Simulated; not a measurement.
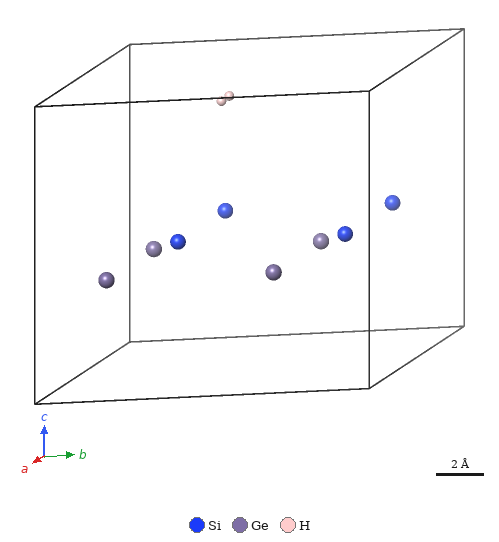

The input geometry (ball-and-stick view of the cell of the calculation, with the vacuum cut short, seen slightly off an axis). An atom can appear more than once, as a periodic image.

# Ge$_{2}$Si$_{2}$H: single-point calculation

- system: Ge$_{2}$Si$_{2}$H (slab, 10 atoms in the cell)
- method: DFT, PBE, dispersion d3bj, plane waves, PAW, PAW set soft_1

**The input**
```yaml
crystal:
  lattice:
    - [14.81791579, 0.0, 0.0]
    - [-7.4089579, 12.83269151, 0.0]
    - [0.0, 0.0, 35.12624655]
  atoms:
    - { symbol: Si, position: [0.1666666667, 0.3333333333, 0.246826291] }
    - { symbol: Si, position: [0.1666666667, 0.8333333333, 0.246826291] }
    - { symbol: Si, position: [0.6666666667, 0.3333333333, 0.246826291] }
    - { symbol: Si, position: [0.6666666667, 0.8333333333, 0.246826291] }
    - { symbol: Ge, position: [0.3333333333, 0.1666666667, 0.2151924883] }
    - { symbol: Ge, position: [0.3333333333, 0.6666666667, 0.2151924883] }
    - { symbol: Ge, position: [0.8333333333, 0.1666666667, 0.2151924883] }
    - { symbol: Ge, position: [0.8333333333, 0.6666666667, 0.2151924883] }
    - { symbol: H, position: [0.1252194759, 0.3333333333, 0.3867014084] }
    - { symbol: H, position: [0.2081138574, 0.3333333333, 0.3867014084] }
basis:
  ecutwfc: 420
kpoints:
  mp_grid: { grid: [6, 6, 1] }
hamiltonian:
  xc: pbe
  pseudopotentials: { kind: paw, paw: { folder: soft_1 } }
  dispersion: d3bj
scf:
  occupations: { method: gaussian, width: 0.1 }
  max_iter: 50
output:
  forces: true
  eigenvalues: true
efield:
  axis: 3
  dipole_correction: true
  ramp_width: 0.04
```

Machine: 1 thread of Arm Neoverse V2, 24 GiB of memory available, shared host.

Launched with:
```bash
dft run input.yaml --threads 1 --pin off --max-ram 3072MiB --backend cpu --events-out ev --progress --plain --runs-dir out
```

**The program's output**
```
Engine: dft, aarch64-unknown-linux-gnu
Pseudopotentials: kind: paw
Pseudopotential: Si, paw, valence charge 4, recommended cutoff 420 eV (normal), [file]
Pseudopotential: Ge, paw, valence charge 14, recommended cutoff 420 eV (normal), [file]
Pseudopotential: H, paw, valence charge 1, recommended cutoff 420 eV (normal), [file]
Functional definition: PBE
  parameter kappa = 0.804
  parameter beta = 0.06672455060314922
  exchange = pbe_x(kappa = kappa, mu = beta*pi^2/3)
  correlation = pbe_c(beta = beta)
Error: memory limit exceeded: the `scf loop` phase needs 4.15 GiB against the run's memory maximum of 3.00 GiB; largest carriers: wavefunctions 1.19 GiB, ion tables 0.76 GiB, density mixer 0.47 GiB, eigensolver slots 0.37 GiB, unmodelled-tail allowance 0.28 GiB; this run sums exchange and correlation above basis.xc_grid: 1 (its plan line states the level, which a resume's fixed deck keeps): xc box scratch, where this phase holds it, is freed by typing basis.xc_grid: 1 where that is served, the dense box, on which forces and the stress change with where the atoms sit on the grid; above 1 it holds sets of fields, each of the dense FFT grid's size, one where xc_sum_sets_ram_shed is told, and more where that grid is small for the threads, which a lower --threads can ease, or where more sets divide its points along the first axis more evenly among the threads; basis.xc_grid: 2 can take less where it holds more than four sets; beside a kernel that the sum folds it holds no such fields, which stand under nonlocal-correlation fold; on files that bring a core charge a lower level frees more under converged xc re-evaluation or converged xc re-evaluation excess, where this phase holds it, and far more under ion tables or, behind the SCF, source scf tables, which hold that charge on the exchange–correlation grid, the cube of the level in points for each point of the dense grid (where the key is left out runs that use forces, runs that use the stress, dielectric runs by a finite field, finite-displacement phonons, runs of phonons.displacement_patterns under a GGA or a meta-GGA, phonons by method: dfpt, dielectric runs by the response, runs on support functions, runs on PAW files under a meta-GGA or a hybrid on one, runs at kind: all_electron or under a hybrid on a GGA, runs under a text's formulas of a gradient, and runs on PAW files that evaluate rPW86 or Becke's exchange or LYP's correlation can take a finer level, which can go by the root key accuracy; a number is taken as typed; a frozen pass over a finer state takes that state's level too); a lower level also moves a phonon response's frequencies, a U that a linear-response series measures and a field's Born charges, by the response (dielectric, § Limitations, in the input reference) or by a finite field; with basis.ecutrho_ratio left out a phonons.method: dfpt run under a GGA can take a denser grid at level 1, and more memory; under checkpoint.post_process_only, output.atomic_orbital_hamiltonian's pass stands at its saved state's level: that level is lowered only in the run that saves the state, and a lower --threads takes less chiefly on a dense grid that is small for the threads; a spill directory would not be enough: with 13 of 13 wavefunction blocks spilled the largest phase would still need 3.06 GiB
with nothing else changed it takes a maximum of at least 4.16 GiB, with nothing to spare, and 4.57 GiB leaves up to a tenth: --max-ram 4.57GiB where that set the maximum, else more of the term that did, and with no share typed, where 4.57 GiB is over 0.88 of the host's memory or its container's limit, a share of 0.88 or more that holds the maximum too (--max-ram-frac F), where one does; The budget is ten elevenths of this run's memory maximum, which was set by `override`, `--max-ram`. Only more of that lifts it, as far as the next of its terms, where there is one: `probe`, the memory found free on the host or within its container's limit (plus what this process already holds); `hard-limit-fraction`, `--max-ram-frac`'s share of the host's memory or its container's limit, at most the whole. Or run on fewer --threads (every phase holds memory for each worker), or reduce the deck (k-points, bands, cutoff, basis.xc_grid; a resume cannot: its deck is fixed); --dry-run prints the memory plan (there is none under scf.eigensolver.kind: dense, nor of a phonons: deck that is refused for the q-mesh of its integrals; under relax.cell it leaves out what runs after the relaxation; the manual's page Python interface lists what else it leaves out, under The engine at run.memory_plan())
```

**What the run reported**

- outcome: refused by the program

A setting was made wrong on purpose: a lattice typed in bohr (`crystal.lattice`). Numbers in bohr are read as ångström, so the cell is 1.89 times too large and the atoms hardly bond. The program refused the input: “memory limit exceeded: the `scf loop` phase needs 4.15 GiB against the run's memory maximum of 3.00 GiB; largest carriers: wavefunctions 1.19 GiB, ion tables 0.76 GiB, density mixer 0.47 GiB, eigensolver slots 0.37 GiB, unmodelled-tail allowance 0.28 GiB …”

Time and hardware: the run behind this (10 atoms in its input) lasted 4.6 s of wall time on one thread of Arm Neoverse V2. The machine was shared with other jobs. The program was a development build.
